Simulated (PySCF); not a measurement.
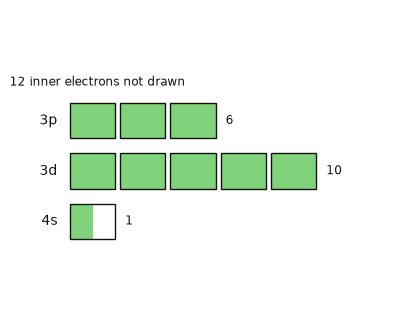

Fig. 1: The outer shells of the nominal configuration: a box for each of the 2l + 1 orbitals, shaded by the share of the shell that is filled, with the electron count at the right.

## Run report: Cu, atomic calculation

Cu, configuration 1s2 2s2 2p6 3s2 3p6 3d10 4s1, multiplicity 2. Computed at this level: unrestricted BP86, jorge-DZP-DKH, spin-free X2C-1e, Gaussian nucleus (PySCF).

## Input file
```python
from pyscf import gto, scf, dft, mp, cc
import basis_set_exchange as bse
mol = gto.M(atom="Cu 0 0 0", charge=0, spin=1, symmetry="D2h",
            basis=gto.basis.parse(bse.get_basis("jorge-DZP-DKH", elements=["Cu"], fmt="nwchem", header=False)),
            nucmod="G")
mf = dft.UKS(mol, xc="B88,P86").sfx2c1e()
mf.irrep_nelec = {'Ag': (6, 5), 'B1g': (1, 1), 'B2g': (1, 1), 'B3g': (1, 1), 'B1u': (2, 2), 'B2u': (2, 2), 'B3u': (2, 2)}
mf.kernel()
```

The script is an equivalent of what the driver set up; the driver started from orbitals of its own, so the log can be shorter than this script's would be, and it computed the properties (radii, ⟨L²⟩, response) afterwards. It also set what the script leaves out: ang = 26. It held the occupations shell by shell, which the script's counts by irreducible representation don't always enforce.

The run was one of a batch that the task file lists, launched with:
```bash
OMP_NUM_THREADS=1 python <driver script> TASK.json OUT
```

## Log (extracts)
```
damping factor = 0
level_shift factor = 0
DIIS = <class 'pyscf.scf.diis.CDIIS'>
diis_start_cycle = 1
diis_space = 10
diis_damp = 0
SCF conv_tol = 1e-09
SCF conv_tol_grad = None
number electrons alpha = 15  beta = 14
XC functionals = B88,P86
    A. D. Becke.,  Phys. Rev. A 38, 3098 (1988)
    J. P. Perdew.,  Phys. Rev. B 33, 8822 (1986)
cycle= 1 E= -1654.8994801219  delta_E= 0.0067  |g|= 0.424  |ddm|= 0.432
cycle= 2 E= -1654.77803079563  delta_E= 0.121  |g|= 0.945  |ddm|= 0.563
cycle= 3 E= -1654.92941977876  delta_E= -0.151  |g|= 0.00774  |ddm|= 0.39
cycle= 4 E= -1654.92942343559  delta_E= -3.66e-06  |g|= 0.0048  |ddm|= 0.00536
cycle= 5 E= -1654.9294270589  delta_E= -3.62e-06  |g|= 0.000439  |ddm|= 0.00179
cycle= 6 E= -1654.92942709086  delta_E= -3.2e-08  |g|= 2.46e-05  |ddm|= 0.000205
cycle= 7 E= -1654.92942709096  delta_E= -1.02e-10  |g|= 3.23e-06  |ddm|= 8.26e-06
converged SCF energy = -1654.92942709096  <S^2> = 0.75079476  2S+1 = 2.0007946
```

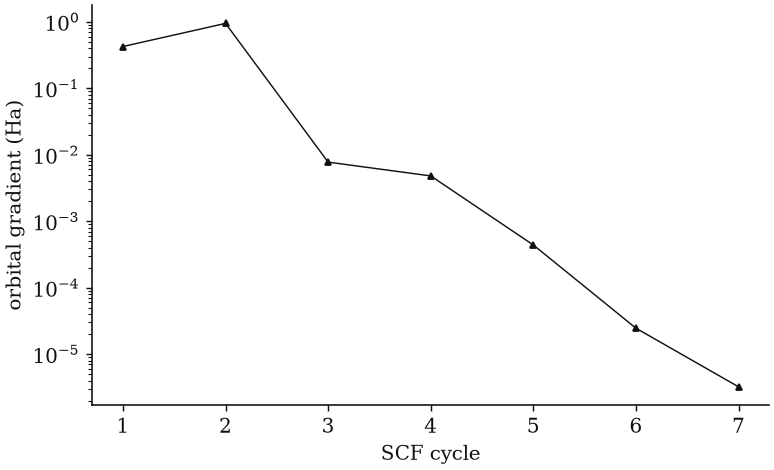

Fig. 2: Convergence: orbital gradient against the SCF cycle. The residual comes down, with one marked jump up, by a factor of about 2, at step 2. It goes from 0.42 to 3.2×10⁻⁶ in 7 steps.

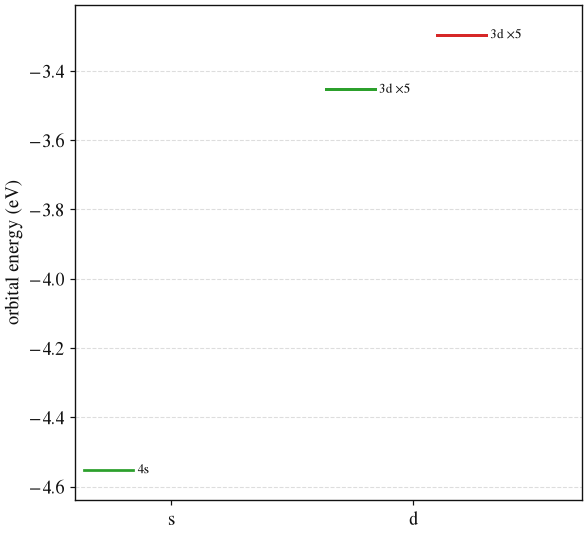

Fig. 3: Orbital energies of the mean field, from the top down to −4.55 eV, by angular momentum, α spin at the left of each column and β at the right; ×n counts the orbitals under one label. Empty levels that the record names by l alone aren't drawn. The highest filled orbital is 3d β at −3.30 eV, the lowest empty one s β at −3.62 eV.

## Outcome

- outcome: converged
- total energy: −1654.9294 hartree
- ⟨S²⟩: 0.751
- SCF iterations: 7
- hardware: 1 thread of Arm Neoverse V1, 23 GiB of memory available, shared host

## What is odd here

This input holds a deliberate oddity: angular grid far too coarse. The program ran to the end. The state is spherical (⟨L²⟩ = 0), so a coarse angular grid should matter little or not at all here. The driver held the occupations shell by shell, and empty s levels lie below the filled 3d. The script shown fixes the counts by irreducible representation only, so by itself it can fall to another configuration.

Timing: the PySCF run behind this took 0.11 s of wall time on one thread of Arm Neoverse V1. The machine was shared, so the time is rough. Work shared with other runs, such as the integrals, isn't counted.
